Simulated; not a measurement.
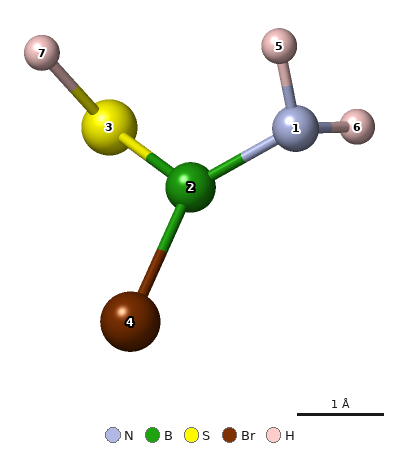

Starting structure of BNH₃SBr (coarse preliminary run). A ball-and-stick model, seen at a tilt.

Level of theory: RKS PBE-D4/def2-SVP.

The input:
```yaml
crystal:
  periodic: [false, false, false]
  atoms:
    - {symbol: N, position_ang: [-0.468500, 1.107800, -0.113700]}
    - {symbol: B, position_ang: [-0.382000, -0.364000, -0.160300]}
    - {symbol: S, position_ang: [0.751800, -1.232800, 1.023300]}
    - {symbol: Br, position_ang: [-1.352800, -1.417000, -1.489000]}
    - {symbol: H, position_ang: [0.439600, 1.544200, -0.287800]}
    - {symbol: H, position_ang: [-0.816400, 1.427600, 0.839700]}
    - {symbol: H, position_ang: [1.889500, -1.133800, 0.142100]}
basis:
  gaussian: {orbitals: def2-SVP}
hamiltonian: {xc: pbe, dispersion: d4}
relax: {f_tol: 0.03, max_steps: 250}
```

Q: Predict the outcome.

A: The optimiser took 15 steps. The largest move after the best rigid fit is that of H5, 1.37 Å. Largest moves by element: H 1.37 Å, S 0.75 Å, Br 0.32 Å, N 0.30 Å, B 0.22 Å. Among the contacts that change: S3–H7 1.442 → 1.365 Å, N1–B2 1.475 → 1.402 Å, N1–H6 1.064 → 1.019 Å, B2–S3 1.855 → 1.822 Å. Among the angles between lasting bonds that change: B2–N1–H6 110.3° → 123.8°, B2–N1–H5 111.6° → 121.9°, N1–B2–S3 118.9° → 125.8°. Among other motions, groups turn about B2–S3 by about 90°. The run took roughly 27 core-seconds on a shared host.

Final geometry:

```xyz
7

N    -0.2414    0.9448   -0.0137
B    -0.2202   -0.4294   -0.2929
S     0.9326   -1.6443    0.4251
Br   -1.5195   -1.1475   -1.5538
H    -0.9161    1.5727   -0.4501
H     0.4028    1.4019    0.6305
H     1.6229   -0.7663    1.2092
```

After the run, drawn alike:

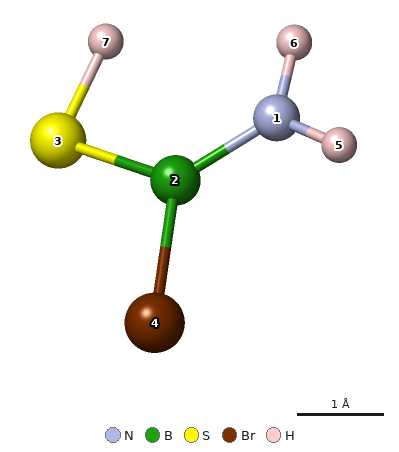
